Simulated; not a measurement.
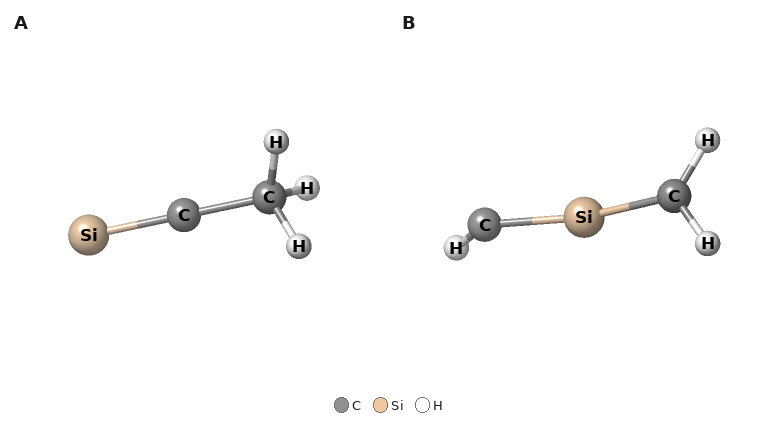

2 stationary structures of one formula. The species has charge −1 and is a spin singlet. Geometries: PBE0-D4/def2-TZVPD. Electronic energies: RHF-CCSD(T) (frozen core)/def2-TZVPPD, without zero-point energy. No frequency run is at hand to confirm each as a minimum.

Which structure is the most stable?

A is lowest; B lies 164.4 kJ/mol above it (Cs).

Run times: of two timed runs behind this (CCSD(T)/def2-TZVPPD), the shorter needed 13 s of wall time and the longer 14 s, on 2 threads of AMD EPYC 9R14. Shared hosts; development build.
